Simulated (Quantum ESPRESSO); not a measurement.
# Ni₃Fe: fixed-moment calculation

Ni₃Fe, cubic, space group Pm3̄m (No. 221), a = 3.553 Å. The total spin moment was held at a series of values (the cell holds 4 atoms), calculated in Quantum ESPRESSO with the PBE functional (a plane-wave cutoff of 544 eV and 10 × 10 × 10 k-points). The second plot shows the slope dE/dM, which is the magnetic field needed to hold each moment. Energies count from the state without a moment.

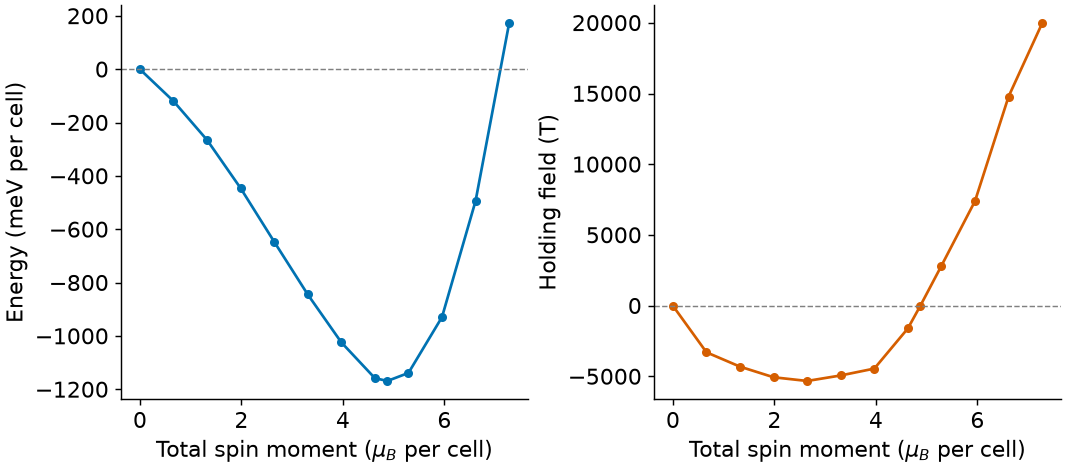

The energy falls as soon as a moment forms, so the state without spin is unstable, as by Stoner's criterion. A run with a free moment settles at 4.88 μB per cell, where the slope vanishes. The lowest point of the curve is 1170 meV below the state without spin. Holding 7.28 μB would take about 20000 T, far more than any laboratory magnet gives. The real crystal is a ferromagnet.

Wall times in the study that this comes from, which may hold more runs than are used here (Quantum ESPRESSO's pw.x, SCF, PBE, spin-polarised, FeNi3, 4 atoms, k-mesh 10×10×10, cutoff 544.2 eV): 13 runs, 56 to 91 s each, on 4 MPI ranks of Arm Neoverse V1, shared host.

[This study's Quantum ESPRESSO runs used version 7.5.]
